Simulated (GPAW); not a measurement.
Two runs on GeCl2 (2H monolayer).

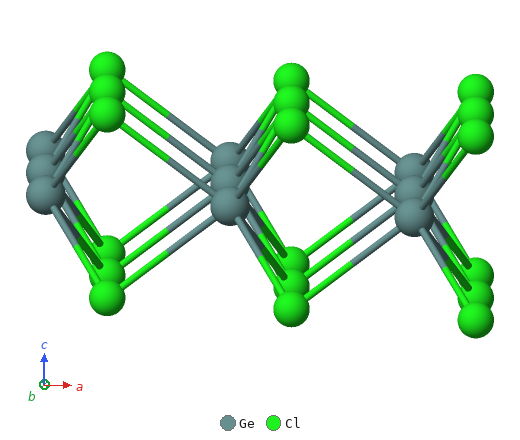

The structure (germanium teal, chlorine green). 3×3×1 cells are drawn.

The cell holds 3 atoms: 1 Ge and 2 Cl. Its edges and angles: a = 3.778 Å, b = 3.778 Å, c = 13.800 Å, α = 90.0°, β = 90.0°, γ = 120.0°. Vacuum lies along c.

```xyz
3
Lattice="3.7776 0.0000 0.0000 -1.8888 3.2715 0.0000 0.0000 0.0000 13.8000" Properties=species:S:1:pos:R:3
Ge    0.0000    2.1810    6.9000
Cl    1.8888    1.0905    8.5390
Cl    1.8888    1.0905    5.2610
```

The structure was relaxed with PBE. The runs that relaxed it are not among those shown.

The first (GPAW, one-shot HSE06 on PBE, PAW, 9×9×1 mesh, static) moved the gap on the mesh from 3.02 eV to 3.94 eV.

**Question.** What gap does the second give (GPAW, one-shot Hartree-Fock on PBE, PAW, 9×9×1 mesh, static)?

9.69 eV, that is +5.75 eV from the first. Without screening, exchange opens the gap far too much.

Wall times in the study that this comes from, which may hold more runs than are used here (GPAW, GeCl2, 3 atoms, k-mesh 9×9×1, cutoff 450 eV), all on 8 MPI ranks of Intel Xeon Platinum 8375C at 2.90GHz (Ice Lake), shared host:

| run | level | wall time |
| --- | --- | --- |
| SCF | PBE | 11 s |
| hybrid levels | HSE06 on PBE | 8.7 s |
| hybrid levels | Hartree-Fock on PBE | 10 s |

Each time is that of one step. Some steps read the files of earlier runs, which need not all be listed here.

[Paths, hosts, dates, memory and timing lines, banners, echoed tables and standing remarks are left out of the program output.]

[Logs are printed without paths, hosts, clocks, repeated set-up lines and the standing remarks that a program may print on its own settings, such as how far it seeks lower states.]

[Runs of the session that timed out or met a known fault of the program may be left out.]

[Hosts, paths, dates, database ids (printed as entryN), source tags and the programs' standing remarks are cut or masked in the printed files.]
